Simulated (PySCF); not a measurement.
Run report: C$_{8}$H$_{6}$ (charge +1), EPR calculation

C$_{8}$H$_{6}$, charge +1, multiplicity 2, SMILES C#CCCC#C[C]=[CH+], computed with UKS B3LYP, pcH-1 on C H, non-relativistic, mean-field spin-orbit, GIAO (PySCF 2.14.0).

It belongs to a series of runs on one base structure; here: electron removed.

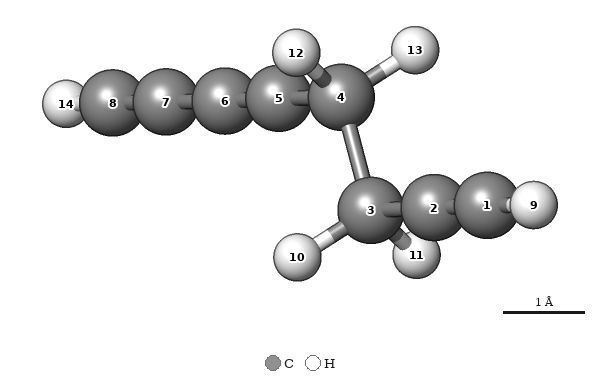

Fig. 1: The structure (ball-and-stick view, seen at a tilt; atoms are numbered from 1 in the order of the input).

### Input file
```
{"job": {"kind": "epr", "basis": "pcH-1"}, "charge": 1, "multiplicity": 2}
C     -3.886475    -0.285332    -0.311784
C     -2.719424     0.023480    -0.336529
C     -1.333945     0.390863    -0.367340
C     -0.420179    -0.651833     0.295921
C      0.957319    -0.307253     0.274575
C      2.138751     0.009898     0.244744
C      3.439646     0.334450     0.225000
C      4.619846     0.632085     0.205360
H     -4.908764    -0.537185    -0.299941
H     -1.221208     1.362646     0.130299
H     -1.037871     0.541045    -1.413532
H     -0.725881    -0.806403     1.340986
H     -0.544305    -1.626352    -0.198448
H      5.641812     0.889552     0.188523
```

The first line tells a small driver script what to run in PySCF; the rest is the geometry in Å.

Hardware: 1 CPU thread, shared host.

Command:
```bash
OMP_NUM_THREADS=1 python <driver script> task.json out
```

### The program's output
```
UKS, coarse grid
  cycle   1  E = -307.90876478  |g| = 2.87e-01
  cycle   2  E = -307.62842417  |g| = 6.33e-01
  cycle   3  E = -307.93584074  |g| = 1.53e-01
  cycle   4  E = -307.83398597  |g| = 3.18e-01
  cycle   5  E = -307.94340587  |g| = 1.12e-01
  cycle   6  E = -307.94979542  |g| = 8.43e-02
  cycle   7  E = -307.95820090  |g| = 1.46e-02
  cycle   8  E = -307.95734102  |g| = 3.71e-02
  cycle   9  E = -307.95793160  |g| = 2.59e-02
  cycle  10  E = -307.95783328  |g| = 2.79e-02
  cycle  11  E = -307.95785735  |g| = 2.74e-02
  cycle  12  E = -307.95816800  |g| = 2.06e-02
  cycle  13  E = -307.95852660  |g| = 6.09e-03
  cycle  14  E = -307.95856121  |g| = 1.58e-03
  cycle  15  E = -307.95856140  |g| = 1.57e-03
  cycle  16  E = -307.95856373  |g| = 4.28e-04
UKS, final grid
  cycle   1  E = -307.95854908  |g| = 2.66e-03
  cycle   2  E = -307.95828421  |g| = 1.68e-02
  cycle   3  E = -307.95855594  |g| = 1.90e-04
  cycle   4  E = -307.95855597  |g| = 1.01e-04
  cycle   5  E = -307.95855598  |g| = 4.62e-05
  cycle   6  E = -307.95855599  |g| = 3.14e-05
  cycle   7  E = -307.95855599  |g| = 2.69e-05
E = -307.95855599 Eh   <S^2> = 0.7581 (exact 0.7500)
g shifts (ppm)      1          2          3
  rmc          -143       -143       -143
  gc              0         33         32
  oz_so           1        505      78081
  total        -143        394      77971
hyperfine (MHz)  atom isotope    a_iso     a_fc   dipolar eigenvalues
    0   13C       6.14       6.14    -14.68    -13.33     28.00
    1   13C      -1.77      -1.77    -11.79     -7.83     19.63
    2   13C      -3.18      -3.18     -1.36     -0.09      1.44
    3   13C      -9.25      -9.25     -2.92     -1.36      4.28
    4   13C       9.65       9.65    -25.61    -22.25     47.86
    5   13C      -5.98      -5.98    -17.38    -11.22     28.60
    6   13C     -22.87     -22.87    -11.48      0.24     11.24
    7   13C      23.36      23.36    -30.52    -27.58     58.09
    8    1H     -13.03     -13.03     -6.78     -1.75      8.53
    9    1H      10.44      10.44     -2.49      0.95      1.53
   10    1H      10.42      10.42     -2.49      0.95      1.54
   11    1H      48.19      48.19     -3.62     -0.35      3.97
   12    1H      48.19      48.19     -3.63     -0.35      3.97
   13    1H     -29.34     -29.34    -13.67     -2.94     16.61
```

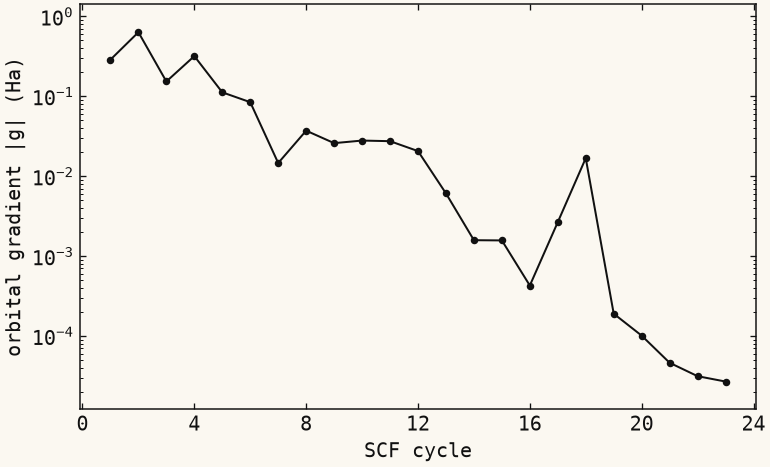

Fig. 2: Convergence of the self-consistent field: orbital gradient |g| against the SCF cycle. All cycles printed in the log are drawn one after another.

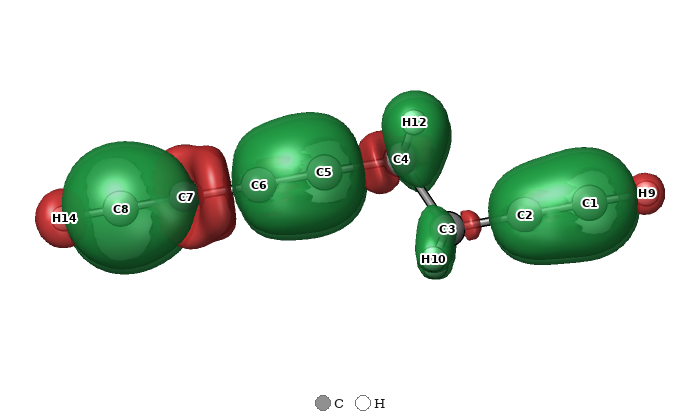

Fig. 3: Isosurfaces of the spin density at +0.004 (green) and −0.004 e/Å³ (red), seen face on. The unpaired spin (1 electron) lies mostly on C8 (about 0.3), C5 (about 0.2), C1 (about 0.1), C6 (about 0.1) and C2 (about 0.1), in electrons by Hirshfeld's partition.

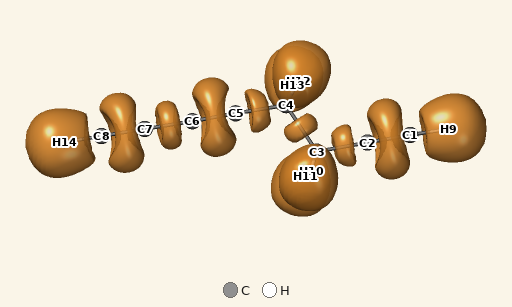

Fig. 4: Isosurface of the ELF at 0.75 (orange), seen at a tilt. Core shells and regions of very low density are left out. The ELF exceeds this value in seven regions between bonded C–C atoms (shared pairs) and six regions around hydrogen nuclei. Values along some short contacts: C–C (1.21 Å): the ELF peaks at about 0.85 between the atoms; a multiple bond by its length, whose ELF region spreads away from the axis.

### Key numbers

| quantity | value |
| --- | --- |
| outcome | converged |
| total energy | −307.958556 hartree |
| ⟨S²⟩ | 0.758 |
| isotropic g | 2.0284 |
| wall time | 60 s |
| peak memory | 0.9 GiB |

### Remarks

Checks after the run noted: orbitally degenerate or nearly so: second-order g, spin-orbit hyperfine and D do not apply.

Hardware: one thread of Arm Neoverse V1. The machine was shared with other jobs.
